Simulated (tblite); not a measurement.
# Geometry relaxation, with input and output: C$_{5}$H$_{13}$BGeO$_{2}$ (part 1 of 4)

C$_{5}$H$_{13}$BGeO$_{2}$, SMILES O[B](O)[GeH]1[CH2]CCC[CH2]1, computed with GFN2-xTB geometry optimisation, gas phase (tblite 0.8.0).

It belongs to a series of runs on one base structure; here: H on Ge replaced by B(OH)2.

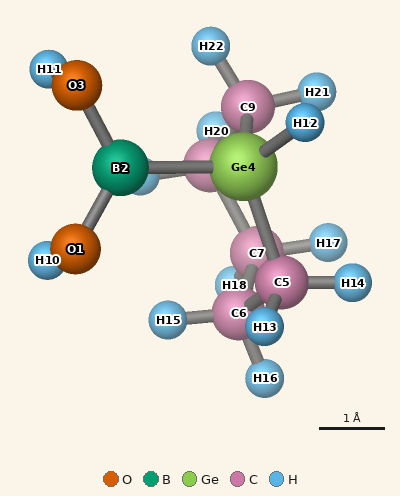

**Figure 1.** The input geometry (ball-and-stick view, seen at a tilt; atoms are numbered from 1 in the order of the input). Sticks mark near contacts.

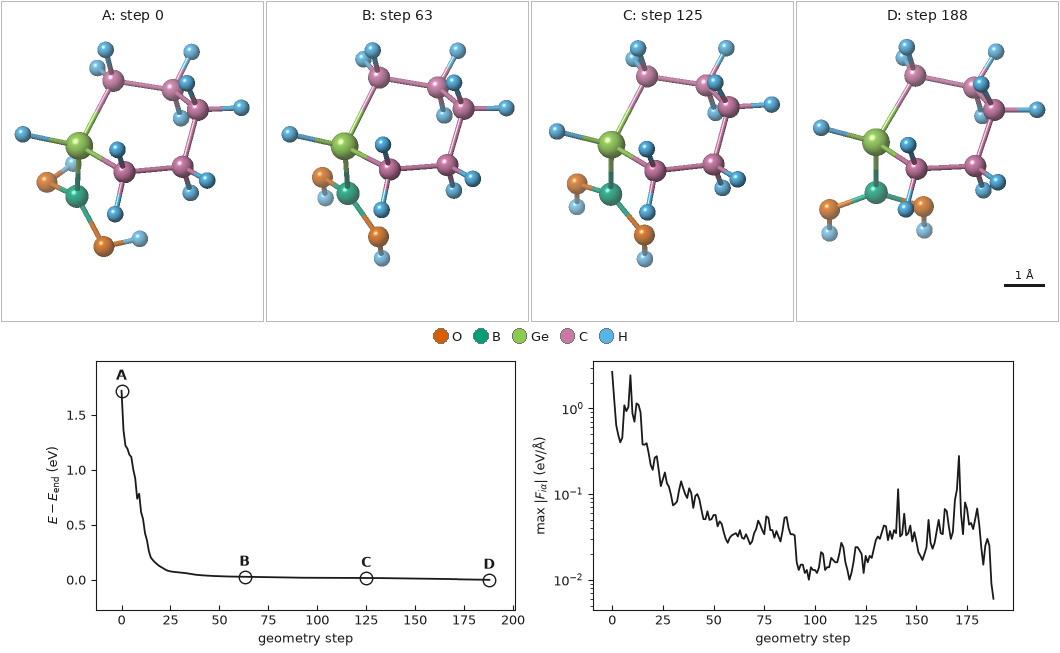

**Figure 2.** Frames of the relaxation (ball-and-stick view, seen at a tilt) above the curves, on which the letters mark them (steps are counted from 0).

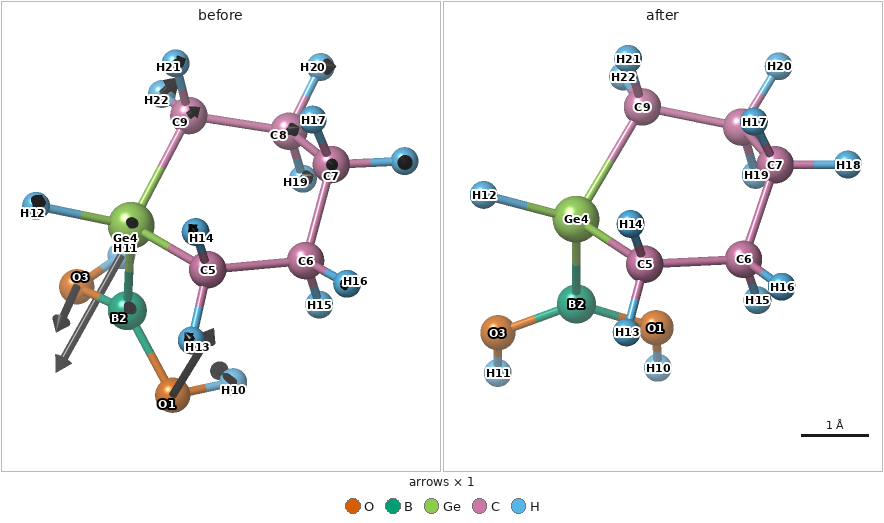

**Figure 3.** Before (left) and after (right) the relaxation, at one scale (ball-and-stick view, seen at a tilt). The black arrows give the displacements, at true length. The atom that moves furthest after the best rigid fit is H11 (2.06 Å). By element the largest moves are H 2.06 Å, O 1.41 Å, B 0.24 Å, C 0.23 Å, Ge 0.19 Å. Among the contacts that change: B2–O3 1.474 → 1.346 Å, O1–B2 1.449 → 1.348 Å, Ge4–C5 1.934 → 1.992 Å, Ge4–C9 1.946 → 1.992 Å. Among the angles that change: B2–O3–H11 103.4° → 118.6°, B2–O1–H10 103.9° → 118.8°, O1–B2–O3 120.0° → 124.4°. After 188 geometry steps the energy has fallen by 1.720 eV. The largest force component goes from 2.7 to 0.006 eV/Å. (Atoms are counted from 1 in the order of the input.)

These pictures come from the run below.

Input file:
```
{"job": {"kind": "relax", "xc": "GFN2-xTB", "basis": "xTB"}, "charge": 0, "multiplicity": 1}
O      2.389500     0.954000    -1.711300
B      2.345000    -0.074800    -0.692300
O      3.258400    -1.229300    -0.769200
Ge     1.057100     0.073700     0.853000
C     -0.089600     1.617700     0.647500
C     -1.134500     1.353700    -0.453800
C     -1.991500     0.113900    -0.168000
C     -1.203100    -1.202900    -0.308800
C     -0.186000    -1.423400     0.811100
H      1.724600     0.651400    -2.386500
H      2.737200    -1.903400    -1.289100
H      1.815300     0.111400     2.211900
H      0.528300     2.498500     0.375400
H     -0.594200     1.829200     1.601400
H     -0.628200     1.255300    -1.433800
H     -1.799200     2.241900    -0.505200
H     -2.439000     0.183000     0.854600
H     -2.831600     0.092100    -0.894200
H     -0.694600    -1.231700    -1.292300
H     -1.925500    -2.051200    -0.286600
H     -0.717500    -1.479400     1.791700
H      0.368800    -2.360500     0.641000
```

The first line tells a small driver script what to run in tblite; the rest is the geometry in Å.

Run as:
```bash
OMP_NUM_THREADS=1 python <driver script> task.json out
```

Output:
```
step      E/eV     max force
  0    -779.37335    2.963
  1    -779.73207    1.699
  2    -779.87282    0.724
  3    -779.90007    0.548
  4    -779.95470    0.505
  5    -779.97581    0.534
  6    -780.08980    1.209
  7    -780.17135    1.049
  8    -780.35615    1.277
  9    -780.30979    2.481
 10    -780.47926    1.221
 11    -780.54086    0.869
 12    -780.67010    1.203
 13    -780.73392    1.395
 14    -780.83592    1.102
 15    -780.89231    0.395
 16    -780.91385    0.445
 17    -780.93328    0.423
 18    -780.94843    0.363
 19    -780.96397    0.247
 20    -780.97534    0.251
 21    -780.98540    0.282
 22    -780.99676    0.287
 23    -781.00633    0.245
 24    -781.01268    0.189
 25    -781.01685    0.163
 26    -781.01978    0.180
 27    -781.02216    0.136
 28    -781.02425    0.128
 29    -781.02595    0.100
 30    -781.02745    0.080
 31    -781.02910    0.086
 32    -781.03097    0.091
 33    -781.03330    0.128
 34    -781.03632    0.160
 35    -781.03975    0.137
 36    -781.04299    0.138
 37    -781.04563    0.105
 38    -781.04763    0.129
 39    -781.04939    0.111
 40    -781.05102    0.077
 41    -781.05239    0.108
 42    -781.05363    0.115
 43    -781.05489    0.106
 44    -781.05614    0.076
 45    -781.05728    0.067
 46    -781.05822    0.061
 47    -781.05899    0.072
 48    -781.05968    0.057
 49    -781.06038    0.056
 50    -781.06109    0.057
 51    -781.06183    0.069
 52    -781.06248    0.049
 53    -781.06302    0.053
 54    -781.06343    0.052
 55    -781.06375    0.042
 56    -781.06406    0.039
 57    -781.06439    0.034
 58    -781.06471    0.032
 59    -781.06497    0.036
 60    -781.06519    0.036
 61    -781.06541    0.037
 62    -781.06569    0.034
 63    -781.06600    0.040
 64    -781.06629    0.040
 65    -781.06655    0.037
 66    -781.06681    0.034
 67    -781.06707    0.039
 68    -781.06730    0.033
 69    -781.06749    0.038
 70    -781.06769    0.044
 71    -781.06801    0.048
 72    -781.06845    0.053
 73    -781.06893    0.051
 74    -781.06936    0.053
 75    -781.06976    0.049
 76    -781.07020    0.066
 77    -781.07068    0.072
 78    -781.07108    0.048
 79    -781.07136    0.041
 80    -781.07161    0.038
 81    -781.07189    0.046
 82    -781.07220    0.046
 83    -781.07249    0.031
 84    -781.07276    0.038
 85    -781.07307    0.054
 86    -781.07345    0.055
 87    -781.07381    0.041
 88    -781.07407    0.036
 89    -781.07426    0.036
 90    -781.07443    0.038
 91    -781.07462    0.022
 92    -781.07471    0.017
 93    -781.07477    0.016
 94    -781.07482    0.017
 95    -781.07486    0.015
 96    -781.07490    0.014
 97    -781.07494    0.013
 98    -781.07497    0.017
 99    -781.07502    0.017
100    -781.07507    0.018
101    -781.07512    0.015
102    -781.07516    0.017
103    -781.07522    0.023
104    -781.07528    0.020
105    -781.07536    0.016
106    -781.07542    0.017
107    -781.07546    0.014
108    -781.07551    0.018
109    -781.07557    0.020
110    -781.07565    0.018
111    -781.07573    0.017
112    -781.07582    0.021
113    -781.07591    0.027
114    -781.07601    0.029
115    -781.07610    0.023
116    -781.07616    0.016
117    -781.07620    0.013
118    -781.07623    0.014
119    -781.07628    0.020
120    -781.07636    0.028
121    -781.07647    0.028
122    -781.07659    0.030
123    -781.07668    0.023
124    -781.07674    0.016
125    -781.07679    0.027
126    -781.07686    0.023
127    -781.07697    0.023
128    -781.07707    0.025
129    -781.07721    0.025
130    -781.07738    0.030
131    -781.07759    0.032
132    -781.07781    0.041
133    -781.07804    0.045
134    -781.07824    0.054
135    -781.07835    0.059
136    -781.07859    0.032
137    -781.07879    0.046
138    -781.07901    0.035
139    -781.07931    0.043
140    -781.07971    0.043
141    -781.07968    0.132
142    -781.08031    0.037
143    -781.08057    0.037
144    -781.08113    0.077
145    -781.08144    0.036
146    -781.08167    0.036
147    -781.08205    0.051
148    -781.08226    0.036
149    -781.08250    0.046
150    -781.08269    0.038
151    -781.08277    0.031
152    -781.08288    0.022
153    -781.08299    0.021
154    -781.08312    0.026
155    -781.08325    0.029
156    -781.08329    0.075
157    -781.08347    0.033
158    -781.08357    0.024
159    -781.08383    0.033
160    -781.08395    0.046
161    -781.08422    0.065
162    -781.08447    0.045
163    -781.08481    0.047
164    -781.08511    0.070
165    -781.08537    0.083
166    -781.08568    0.049
167    -781.08619    0.033
168    -781.08669    0.049
169    -781.08767    0.103
170    -781.08822    0.121
171    -781.08686    0.308
172    -781.08920    0.076
173    -781.08955    0.042
174    -781.09020    0.097
175    -781.09064    0.077
176    -781.09161    0.051
177    -781.09186    0.054
178    -781.09226    0.048
179    -781.09254    0.053
180    -781.09266    0.072
181    -781.09291    0.061
182    -781.09309    0.031
183    -781.09330    0.020
184    -781.09349    0.027
185    -781.09364    0.035
186    -781.09373    0.028
187    -781.09379    0.011
188    -781.09382    0.007
```

Trajectory as extended XYZ (Å, eV, eV/Å), 37 of the 189 frames kept, from step=0 to step=188:
```
22
Properties=species:S:1:pos:R:3:forces:R:3 step=0 energy=-779.37335
O     2.3895    0.9540   -1.7113   -1.3030  -2.3670   0.3470
B     2.3450   -0.0748   -0.6923    1.8240  -0.1720  -1.3200
O     3.2584   -1.2293   -0.7692   -2.6790   0.7750  -1.0020
Ge    1.0571    0.0737    0.8530    1.4760   0.0550   0.4870
C    -0.0896    1.6177    0.6475   -0.3620   0.7890  -0.0670
C    -1.1345    1.3537   -0.4538   -0.1060   0.4540   0.2710
C    -1.9915    0.1139   -0.1680   -0.2050  -0.1250  -0.0060
C    -1.2031   -1.2029   -0.3088   -0.4760  -0.3640   0.0520
C    -0.1860   -1.4234    0.8111   -0.5380  -0.4790   0.5730
H     1.7246    0.6514   -2.3865    1.1830   0.7610   0.7830
H     2.7372   -1.9034   -1.2891    1.1990   0.9020   0.8300
H     1.8153    0.1114    2.2119   -0.4180  -0.0500  -0.3410
H     0.5283    2.4985    0.3754   -0.4840  -0.3270   0.1800
H    -0.5942    1.8292    1.6014    0.0320   0.1400  -0.3670
H    -0.6282    1.2553   -1.4338   -0.2410  -0.0200   0.4020
H    -1.7992    2.2419   -0.5052    0.2530  -0.4200  -0.1230
H    -2.4390    0.1830    0.8546    0.4140  -0.0530  -0.7070
H    -2.8316    0.0921   -0.8942    0.3770   0.0130   0.3520
H    -0.6946   -1.2317   -1.2923   -0.2030   0.0830   0.3320
H    -1.9255   -2.0512   -0.2866    0.3170   0.4440  -0.1320
H    -0.7175   -1.4794    1.7917    0.3290  -0.2030  -0.7450
H     0.3688   -2.3605    0.6410   -0.3900   0.1640   0.2020
22
Properties=species:S:1:pos:R:3:forces:R:3 step=5 energy=-779.97581
O     2.3376    0.8537   -1.6880   -0.3370   0.1550   0.0300
B     2.4005   -0.0690   -0.6940    0.1630  -0.1870  -0.4560
O     3.1564   -1.1937   -0.8100   -0.1050  -0.2040   0.1920
Ge    1.1482    0.0951    0.8628   -0.3310   0.0370   0.4170
C    -0.0955    1.6256    0.6542   -0.0360   0.2440   0.0520
C    -1.1361    1.3560   -0.4311    0.0460   0.1000  -0.0340
C    -1.9759    0.1110   -0.1735   -0.1600  -0.0150   0.1080
C    -1.2093   -1.2023   -0.2944    0.0120  -0.0800  -0.0610
C    -0.1843   -1.4153    0.8153   -0.0050  -0.1180   0.1810
H     1.7714    0.6975   -2.4340    0.2810   0.0040  -0.3150
H     2.8127   -1.9272   -1.3037    0.2650  -0.0850  -0.3050
H     1.7730    0.1054    2.2328   -0.1290  -0.0160   0.2590
H     0.4867    2.5096    0.3821   -0.1160   0.0390   0.0080
H    -0.6083    1.8560    1.5873    0.0020  -0.0200   0.0210
H    -0.6438    1.2511   -1.3986    0.1350  -0.0400  -0.1060
H    -1.8018    2.2240   -0.5188    0.0170  -0.0750   0.0680
H    -2.4089    0.1782    0.8223   -0.0220  -0.0030   0.1810
H    -2.8102    0.0946   -0.8808    0.0360   0.0020  -0.0640
H    -0.7091   -1.2227   -1.2644    0.1130   0.0140  -0.1490
H    -1.9275   -2.0349   -0.2997    0.0740   0.1100   0.0730
H    -0.7129   -1.5043    1.7691    0.1170   0.1320  -0.0780
H     0.3266   -2.3690    0.6614   -0.0180   0.0050  -0.0220
22
Properties=species:S:1:pos:R:3:forces:R:3 step=10 energy=-780.47926
O     2.0793    0.8168   -1.6948   -0.1140  -0.5310  -0.2010
B     2.4125   -0.1239   -0.7910   -0.8460   0.0770   0.8770
O     3.0000   -1.3334   -0.7897   -0.3510   0.0160  -0.2930
Ge    1.1573    0.1343    0.9539    0.1870  -0.1210  -0.5810
C    -0.1218    1.6838    0.6845    0.1410  -0.2390   0.0450
C    -1.1225    1.3527   -0.4172   -0.0140   0.0410   0.0800
C    -1.9634    0.1124   -0.1443    0.0900  -0.0020  -0.0990
C    -1.1789   -1.1869   -0.2934   -0.0400   0.0300   0.0920
C    -0.1668   -1.4124    0.8272    0.0590   0.1600  -0.0320
H     2.0155    0.7462   -2.6572    0.4870  -0.2000   0.2700
H     3.0767   -1.9758   -1.5035    0.2330   0.5240  -0.1850
H     1.6381    0.0923    2.4300   -0.1030   0.0640  -0.2760
H     0.3972    2.5949    0.3897    0.1620  -0.0360   0.0950
H    -0.6538    1.9018    1.6105   -0.0110  -0.0520  -0.0130
H    -0.6016    1.2280   -1.3756   -0.0450   0.0450   0.1810
H    -1.8137    2.1917   -0.5134   -0.0030   0.1860  -0.1350
H    -2.3857    0.1682    0.8690    0.0160  -0.0110  -0.2820
H    -2.7735    0.0997   -0.8861   -0.0450  -0.0180   0.2520
H    -0.6797   -1.2009   -1.2728   -0.0300   0.0240   0.1730
H    -1.9131   -1.9965   -0.2845    0.0550  -0.2100  -0.0560
H    -0.6951   -1.4770    1.7754   -0.1210   0.0910   0.1010
H     0.2823   -2.3966    0.6799    0.2930   0.1610  -0.0130
22
Properties=species:S:1:pos:R:3:forces:R:3 step=16 energy=-780.91385
O     1.9564    0.7110   -1.6960    0.2010  -0.1650  -0.3610
B     2.2082   -0.1924   -0.7321    0.0290   0.1020   0.0490
O     2.8552   -1.3663   -0.8004    0.0450  -0.1370  -0.3780
Ge    1.0947    0.1169    0.9218    0.1340   0.1580  -0.1080
C    -0.1091    1.6716    0.6908   -0.1620  -0.0110  -0.0020
C    -1.1217    1.3734   -0.4124   -0.0470  -0.1260  -0.0080
C    -1.9604    0.1159   -0.1457   -0.0420  -0.0250  -0.0140
C    -1.1767   -1.1951   -0.2843   -0.0410   0.0940   0.0190
C    -0.1709   -1.3944    0.8442   -0.0770   0.1330  -0.0410
H     2.2558    0.6121   -2.6095    0.0390  -0.1080   0.2540
H     3.1773   -1.7411   -1.6312   -0.0040   0.2940   0.1380
H     1.5978    0.1150    2.3396    0.1840   0.0290   0.1250
H     0.4481    2.5723    0.4311   -0.0390  -0.0090   0.0380
H    -0.6390    1.8632    1.6203   -0.0560   0.1040   0.0750
H    -0.5808    1.2417   -1.3536   -0.0570   0.0120  -0.0030
H    -1.7931    2.2336   -0.5327    0.0380  -0.1090   0.0090
H    -2.3997    0.1688    0.8537    0.1240   0.0260   0.0690
H    -2.8029    0.0946   -0.8444    0.0830   0.0230  -0.1000
H    -0.6597   -1.1955   -1.2514   -0.0140   0.0030   0.0730
H    -1.8728   -2.0425   -0.2842   -0.0550   0.1020  -0.0710
H    -0.7016   -1.4223    1.7930   -0.0730  -0.3610   0.0190
H     0.3845   -2.3210    0.6799   -0.2110  -0.0270   0.2140
22
Properties=species:S:1:pos:R:3:forces:R:3 step=21 energy=-780.98540
O     1.9622    0.6740   -1.7321    0.1310   0.0370   0.0630
B     2.1840   -0.2058   -0.7399   -0.0290   0.0160   0.0230
O     2.8232   -1.3837   -0.8407    0.0770   0.1130  -0.0260
Ge    1.0889    0.1312    0.9194   -0.0550  -0.0770   0.2660
C    -0.1328    1.6764    0.7026    0.0930  -0.0200   0.0460
C    -1.1269    1.3639   -0.4129    0.0440   0.1110   0.0630
C    -1.9688    0.1169   -0.1438    0.0770   0.0260  -0.0200
C    -1.1820   -1.1844   -0.2800    0.0400  -0.0650   0.0610
C    -0.1901   -1.3785    0.8618   -0.0470  -0.1530   0.1080
H     2.3419    0.5345   -2.5988    0.0760  -0.0860  -0.1920
H     3.2147   -1.6307   -1.6805    0.0550  -0.0260  -0.0970
H     1.6374    0.1302    2.3448    0.0820   0.0300  -0.1740
H     0.4387    2.5700    0.4471   -0.1110   0.0380  -0.0070
H    -0.6555    1.8786    1.6388   -0.0480   0.0100  -0.1000
H    -0.5829    1.2401   -1.3544   -0.0210  -0.0330   0.0650
H    -1.7919    2.2217   -0.5354   -0.1040   0.0420  -0.0410
H    -2.3793    0.1751    0.8688   -0.0450   0.0070  -0.0890
H    -2.7964    0.0988   -0.8590   -0.0320   0.0080   0.0650
H    -0.6508   -1.1884   -1.2383    0.0070   0.0460   0.0470
H    -1.8791   -2.0278   -0.2972   -0.0610  -0.0020  -0.0190
H    -0.7258   -1.4839    1.8037   -0.1140   0.0580   0.0260
H     0.3606   -2.3088    0.7225   -0.0140  -0.0820  -0.0670
```

The GFN2-xTB geometry optimisation behind this (22 atoms in its input) took 1.7 s of wall time on one thread of Arm Neoverse V1, with a peak memory of 0.18 GiB. The host was shared with other jobs, which can slow a run.
